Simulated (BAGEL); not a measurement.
**CH4BFNP (SMILES N#C[BH2-][PH2+]F): HF/3-21G (density fitting with qzvpp-jkfit)**

Aim: the vertical ionisation energy of CH4BFNP at HF/3-21G (density fitting with qzvpp-jkfit), from 2 runs. 

The results are computed with BAGEL 1.2.2.

7 further runs of the same task are left out: 6 that didn't finish, 1 set aside as unsound or not needed.

### Step 1. The molecule

CH4BFNP has 9 atoms, charge 0, and is taken as a singlet. As SMILES, `N#C[BH2-][PH2+]F`. Geometry: relaxed at GFN2-xTB. This is one conformer, not always the lowest.

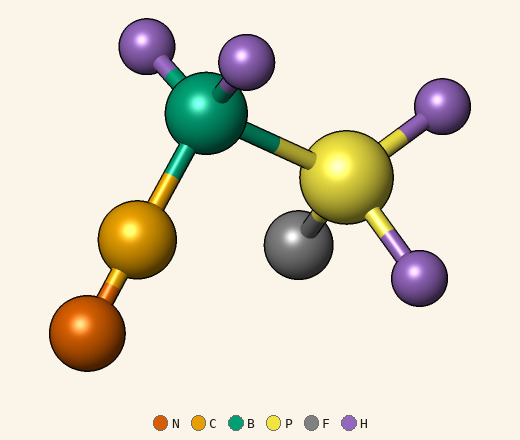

The structure, seen from a chosen angle (nitrogen orange, carbon amber, boron teal, phosphorus yellow, fluorine grey, hydrogen purple).

### Step 2. The energy at HF/3-21G (density fitting with qzvpp-jkfit)

calc.json

```json
{ "bagel": [

{
  "title": "molecule",
  "basis": "3-21g",
  "df_basis": "qzvpp-jkfit",
  "angstrom": true,
  "geometry": [
    { "atom": "N", "xyz": [      -1.789570,       0.818130,       1.798120 ] },
    { "atom": "C", "xyz": [      -0.777270,       0.723240,       1.265760 ] },
    { "atom": "B", "xyz": [       0.598570,       0.575230,       0.559860 ] },
    { "atom": "P", "xyz": [       0.138340,      -0.680480,      -0.796540 ] },
    { "atom": "F", "xyz": [      -0.938010,      -0.052990,      -1.807160 ] },
    { "atom": "H", "xyz": [       1.411620,       0.073860,       1.264040 ] },
    { "atom": "H", "xyz": [       0.953290,       1.569200,       0.014190 ] },
    { "atom": "H", "xyz": [       0.979510,      -1.189670,      -1.782430 ] },
    { "atom": "H", "xyz": [      -0.576470,      -1.836520,      -0.515840 ] }
  ]
},

{ "title": "hf" },

{ "title": "print", "file": "orbitals.molden", "orbitals": true }

]}
```

On the command line:

```console
$ BAGEL_NUM_THREADS=1 BAGEL calc.json > calc.out
```

What it wrote:

```text
* using 1 threads per process

  ===============================================================
  ===============================================================

  *** Geometry ***

  { "atom" : "N", "xyz" : [     -3.381797,      1.546042,      3.397954 ] },
  { "atom" : "C", "xyz" : [     -1.468827,      1.366726,      2.391940 ] },
  { "atom" : "B", "xyz" : [      1.131133,      1.087027,      1.057982 ] },
  { "atom" : "P", "xyz" : [      0.261425,     -1.285921,     -1.505242 ] },
  { "atom" : "F", "xyz" : [     -1.772582,     -0.100137,     -3.415037 ] },
  { "atom" : "H", "xyz" : [      2.667575,      0.139575,      2.388689 ] },
  { "atom" : "H", "xyz" : [      1.801457,      2.965358,      0.026815 ] },
  { "atom" : "H", "xyz" : [      1.851006,     -2.248150,     -3.368305 ] },
  { "atom" : "H", "xyz" : [     -1.089370,     -3.470520,     -0.974796 ] },

  Number of auxiliary basis functions:      504

  Since a DF basis is specified, we compute 2- and 3-index integrals:
    o Being stored without compression. Storage requirement is 0.013 GB

  Number of basis functions:       57
  Number of electrons      :       46

    * METHOD: MOLECULE                             0.52

  *** RHF ***

  === Nuclear Repulsion ===
   202.0056712747

      * DIIS with orbital gradients will be used.

  === RHF iteration (3-21g) ===
      0       -556.30875550          0.02580717           0.08
      1       -556.42931966          0.02032766           0.09
      2       -556.51980314          0.00287799           0.07
      3       -556.52257060          0.00134371           0.08
      4       -556.52310264          0.00023423           0.09
      5       -556.52313652          0.00008252           0.09
      6       -556.52314134          0.00003466           0.08
      7       -556.52314261          0.00001575           0.08
      8       -556.52314285          0.00000963           0.08
      9       -556.52314291          0.00000476           0.09
     10       -556.52314293          0.00000163           0.09
     11       -556.52314293          0.00000045           0.10
     12       -556.52314293          0.00000013           0.08
     13       -556.52314293          0.00000005           0.09
     14       -556.52314293          0.00000002           0.09
     15       -556.52314293          0.00000001           0.10
     16       -556.52314293          0.00000000           0.09
    * SCF iteration converged.

    * Permanent dipole moment:
           (   -1.442649,     1.688544,     1.390288) a.u.

    * METHOD: HF                                   1.90

    * METHOD: PRINT                                0.01

  ===============================================================
```

Wall time 2.9 s (1 thread of Intel Xeon at 2.50GHz (Skylake/Cascade Lake), shared host).

### Step 3. The doublet cation, same level

job.json

```json
{ "bagel": [

{
  "title": "molecule",
  "basis": "3-21g",
  "df_basis": "qzvpp-jkfit",
  "angstrom": true,
  "geometry": [
    { "atom": "N", "xyz": [      -1.789570,       0.818130,       1.798120 ] },
    { "atom": "C", "xyz": [      -0.777270,       0.723240,       1.265760 ] },
    { "atom": "B", "xyz": [       0.598570,       0.575230,       0.559860 ] },
    { "atom": "P", "xyz": [       0.138340,      -0.680480,      -0.796540 ] },
    { "atom": "F", "xyz": [      -0.938010,      -0.052990,      -1.807160 ] },
    { "atom": "H", "xyz": [       1.411620,       0.073860,       1.264040 ] },
    { "atom": "H", "xyz": [       0.953290,       1.569200,       0.014190 ] },
    { "atom": "H", "xyz": [       0.979510,      -1.189670,      -1.782430 ] },
    { "atom": "H", "xyz": [      -0.576470,      -1.836520,      -0.515840 ] }
  ]
},

{
  "title": "uhf",
  "charge": 1,
  "nopen": 1
},

{
  "title": "print",
  "file": "orbitals.molden",
  "orbitals": true
}

]}
```

On the command line:

```console
$ BAGEL_NUM_THREADS=1 BAGEL job.json > job.out
```

What it wrote:

```text
* using 1 threads per process

  ===============================================================
  ===============================================================

  *** Geometry ***

  { "atom" : "N", "xyz" : [     -3.381797,      1.546042,      3.397954 ] },
  { "atom" : "C", "xyz" : [     -1.468827,      1.366726,      2.391940 ] },
  { "atom" : "B", "xyz" : [      1.131133,      1.087027,      1.057982 ] },
  { "atom" : "P", "xyz" : [      0.261425,     -1.285921,     -1.505242 ] },
  { "atom" : "F", "xyz" : [     -1.772582,     -0.100137,     -3.415037 ] },
  { "atom" : "H", "xyz" : [      2.667575,      0.139575,      2.388689 ] },
  { "atom" : "H", "xyz" : [      1.801457,      2.965358,      0.026815 ] },
  { "atom" : "H", "xyz" : [      1.851006,     -2.248150,     -3.368305 ] },
  { "atom" : "H", "xyz" : [     -1.089370,     -3.470520,     -0.974796 ] },

  Number of auxiliary basis functions:      504

  Since a DF basis is specified, we compute 2- and 3-index integrals:
    o Being stored without compression. Storage requirement is 0.013 GB

  Number of basis functions:       57
  Number of electrons      :       46

    * METHOD: MOLECULE                             0.57

  *** Open-shell HF ***

  === Nuclear Repulsion ===
   202.0056712747

      * DIIS with orbital gradients will be used.

  === UHF iteration (3-21g) ===
      0       -555.83039106          0.05389487           0.21
      1       -555.96746423          0.04577267           0.17
      2       -556.01023728          0.04103743           0.18
      3       -556.11368257          0.00441031           0.16
      4       -556.12004411          0.00328833           0.16
      5       -556.12568057          0.00248004           0.14
      6       -556.13201780          0.00125151           0.16
      7       -556.13281944          0.00083444           0.17
      8       -556.13337948          0.00037211           0.17
      9       -556.13343621          0.00019683           0.16
[... 66 lines of this table left out ...]
     76       -556.13378854          0.00000001           0.16
     77       -556.13378854          0.00000001           0.15
     78       -556.13378854          0.00000001           0.15
     79       -556.13378854          0.00000001           0.15
    * SCF iteration converged.

    * S^2 (UHF) is 0.7603

    * Permanent dipole moment:
           (   -0.913387,     0.765585,    -0.692216) a.u.

    * METHOD: UHF                                 14.32

    * METHOD: PRINT                                0.01

  ===============================================================
```

It took 16 s on 1 thread of Intel Xeon at 2.50GHz (Skylake/Cascade Lake), shared host.

### Step 4. Outcome

At HF/3-21G (density fitting with qzvpp-jkfit):

```
                                          quantity          value
                     singlet CH4BFNP: total energy  -556.52314 Eh
                    singlet CH4BFNP: dipole moment         6.66 D
                      singlet CH4BFNP: HOMO energy      -11.74 eV
                      singlet CH4BFNP: LUMO energy        2.23 eV
                    singlet CH4BFNP: HOMO–LUMO gap       13.97 eV
                      doublet cation: total energy  -556.13379 Eh
                              doublet cation: ⟨S²⟩          0.760
vertical ionisation energy (to the doublet cation)      10.595 eV
```

The vertical ionisation energy comes to 10.59 eV (1022 kJ/mol). The negative HOMO energy of the first species, 11.74 eV, lies 1.15 eV above that difference.
